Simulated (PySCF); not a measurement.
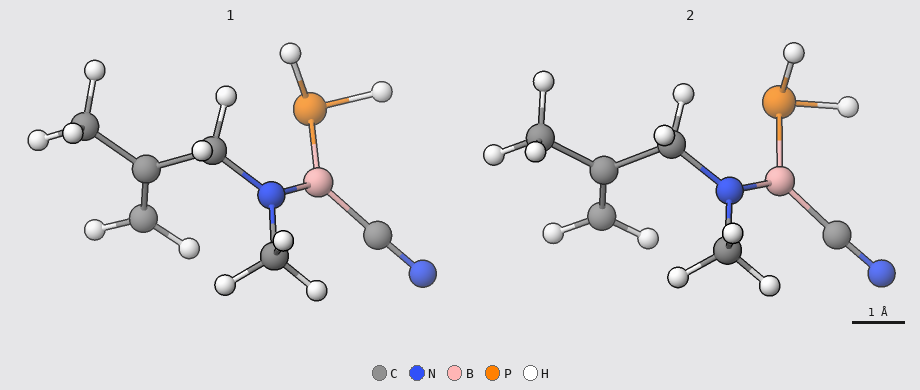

Two geometries of C6H12BN2P, drawn at one scale. One is the start of a relaxation, the other its converged end. Style: ball-and-stick. Shown at a tilt.

Method: PBE0-D3(BJ)/def2-SVP geometry optimisation, gas phase (PySCF). 

Question: Which of the two is the end point?

Answer: Structure 1 is the relaxed one. The start comes from GFN2-xTB. Over 11 geometry steps the energy falls by 12.9 kJ/mol. The atom that moves furthest after the best rigid fit is an H atom (0.86 Å). Largest moves by element: H 0.86 Å, C 0.30 Å, P 0.25 Å, N 0.12 Å, B 0.04 Å. Among the contacts that change: H–P 1.386 → 1.424 Å, B–C 1.524 → 1.553 Å, C–H 1.076 → 1.093 Å, B–N 1.380 → 1.395 Å. Among the angles between lasting bonds that change: B–P–H 95.8° → 99.3°, N–B–P 122.2° → 125.3°, H–P–H 92.7° → 95.6°. Among other motions, groups turn about B–P by about 25°. The run took about 12 core-minutes on a shared host.
